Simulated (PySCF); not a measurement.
**Polarizability calculation of SnH3Cl**

System: SnH3Cl, SMILES [H][Sn]([H])([H])[Cl].
Method: HF/def2-SVP, RHF, core potentials def2-svp (PySCF 2.14.0).

The geometry comes from this level: GFN2-xTB.

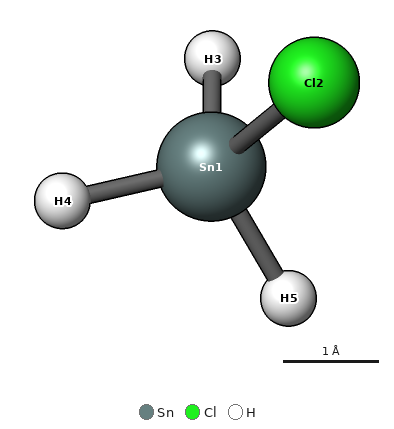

*The structure as given in the input (ball-and-stick view, seen at a tilt; atoms are numbered from 1 in the order of the input). Sticks mark near contacts.*

The input (run.py):
```python
# SnClH3
import numpy
from pyscf import gto, scf
from pyscf.prop.polarizability import rhf

mol = gto.Mole()
mol.atom = '''
Sn  -0.000010   0.000870  -0.142560
Cl   0.011570  -0.019280   2.138020
H    1.586650   0.010950  -0.675080
H   -0.803020   1.380470  -0.647070
H   -0.795190  -1.373000  -0.673310
'''
mol.basis = 'def2-svp'
mol.charge = 0
mol.verbose = 3
mol.max_memory = 1860
mol.ecp = {'Sn': 'def2-svp'}
mol.build()

mf = scf.RHF(mol)
mf.conv_tol = 0.001
mf.kernel()

energy = mf.e_tot
print('E(%s) = %.9f' % ('HF', energy))
pol = rhf.Polarizability(mf)
alpha = pol.polarizability()
print('isotropic polarizability %.4f bohr^3' % (numpy.trace(alpha) / 3))
alpha_w = pol.polarizability_with_freq(freq=0.0774)
beta = pol.hyper_polarizability()
```

Run on 1 thread of Arm Neoverse V2, 24 GiB of memory available, shared host.

Launch command:
```bash
OMP_NUM_THREADS=1 python run.py
```

What the program printed:
```
converged SCF energy = -674.463020021266
E(HF) = -674.463020021
isotropic polarizability 38.3715 bohr^3
```

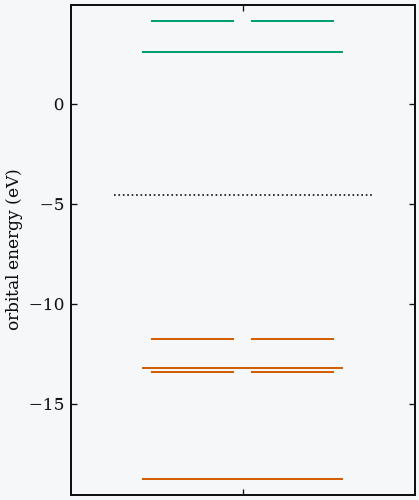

*Orbital energies near the frontier; the dotted line parts filled from empty levels, and levels within 0.02 eV of each other stand side by side.*

Highest filled −11.76 eV, lowest empty 2.62 eV, 14.38 eV apart.

Key numbers:

| quantity | value |
| --- | --- |
| outcome | converged |
| total energy | −674.463020 hartree |
| basis functions | 59 |
| HOMO | −11.76 eV |
| LUMO | 2.62 eV |
| dipole moment | 2.26 D |
| wall time | 8.4 s |
| peak memory | 0.12 GiB |
